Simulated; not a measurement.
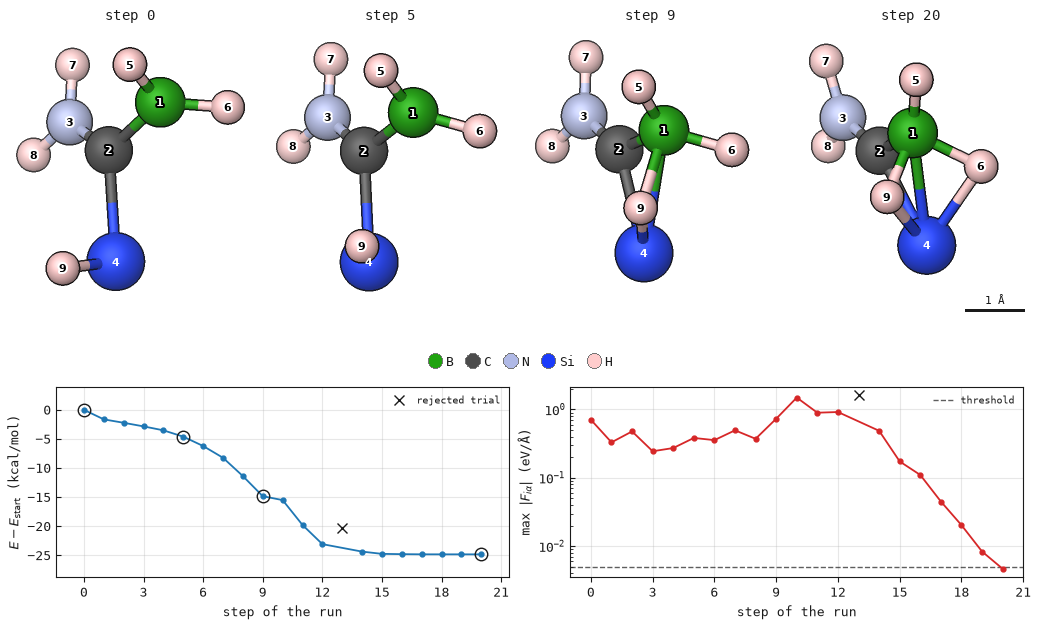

Frames of a relaxation of CH5BNSi (charge +1), marked on the history of the run. The picture is a ball-and-stick view, seen from a free direction.

These are results of an electronic-structure code, RKS PBE0-D4/def2-TZVP, not measurements.

The input:
```yaml
crystal:
  periodic: [false, false, false]
  atoms:
    - {symbol: B, position_ang: [-0.536310, 0.879960, -0.927240]}
    - {symbol: C, position_ang: [0.151410, -0.031850, 0.090620]}
    - {symbol: N, position_ang: [0.704580, -1.179700, -0.195190]}
    - {symbol: Si, position_ang: [0.428050, 0.716910, 1.846670]}
    - {symbol: H, position_ang: [-1.605610, 0.586240, -1.285160]}
    - {symbol: H, position_ang: [-0.048820, 1.881690, -1.261740]}
    - {symbol: H, position_ang: [0.736490, -1.531710, -1.144580]}
    - {symbol: H, position_ang: [1.104050, -1.785520, 0.511280]}
    - {symbol: H, position_ang: [-0.933830, 0.464000, 2.365340]}
basis:
  gaussian: {orbitals: def2-TZVP}
total_charge: 1
hamiltonian: {xc: pbe0, dispersion: d4}
relax: {f_tol: 0.005, max_steps: 200}
```

Launched with:
```bash
dft run in.yaml --threads 2 --pin off --events-out ev --progress --plain --max-ram 4352MiB
```

> Describe the path.

Over 19 accepted moves (20 points after the start) the energy falls by 24.8 kcal/mol. The largest force component goes from 0.71 to 0.0047 eV/Å. The line search rejected the trial step at point 13 of the run, counted from 0. The atom that moves furthest after the best rigid fit is H9 (1.50 Å). By element the largest moves are H 1.50 Å, B 0.74 Å, Si 0.62 Å, C 0.31 Å, N 0.25 Å. Some distances before and after: B1–H9 3.342 → 1.325 Å, Si4–H6 3.354 → 1.759 Å, B1–Si4 2.941 → 2.104 Å, Si4–H9 1.479 → 1.759 Å. New bonds form: B1–H9 (3.34 → 1.33 Å), Si4–H6 (3.35 → 1.76 Å). Among the angles between lasting bonds that change: B1–C2–Si4 116.0° → 74.3°, N3–C2–Si4 118.7° → 145.3°, C2–Si4–H9 96.9° → 71.3°. Among other motions, torsion angles change about C2–Si4 by about 45°. From step 0 to 5: H9 moves most (0.85 Å), energy −4.60 kcal/mol. From step 5 to 9: H9 moves most (0.71 Å), energy −10.2 kcal/mol. From step 9 to 20: H6 moves most (0.40 Å), energy −9.99 kcal/mol.

| step | E − E(0), kcal/mol | largest force component, eV/Å | note |
| --- | --- | --- | --- |
| 0 | 0.00 | 0.7073 |  |
| 1 | -1.63 | 0.3304 |  |
| 2 | -2.22 | 0.4775 |  |
| 3 | -2.84 | 0.2447 |  |
| 4 | -3.52 | 0.2728 |  |
| 5 | -4.60 | 0.3831 |  |
| 6 | -6.21 | 0.3560 |  |
| 7 | -8.23 | 0.4954 |  |
| 8 | -11.38 | 0.3723 |  |
| 9 | -14.83 | 0.7319 |  |
| 10 | -15.50 | 1.4926 |  |
| 11 | -19.77 | 0.8966 |  |
| 12 | -23.07 | 0.9175 |  |
| 13 | -20.32 | 1.6056 | rejected |
| 14 | -24.35 | 0.4874 |  |
| 15 | -24.74 | 0.1735 |  |
| 16 | -24.79 | 0.1100 |  |
| 17 | -24.82 | 0.0450 |  |
| 18 | -24.82 | 0.0203 |  |
| 19 | -24.82 | 0.0083 |  |
| 20 | -24.82 | 0.0047 |  |

Run time: the PBE0-D4/def2-TZVP relaxation behind this (9 atoms in its input) took 59 s (wall time) on 2 threads of Arm Neoverse V2. The host was shared, and the program was a development build.
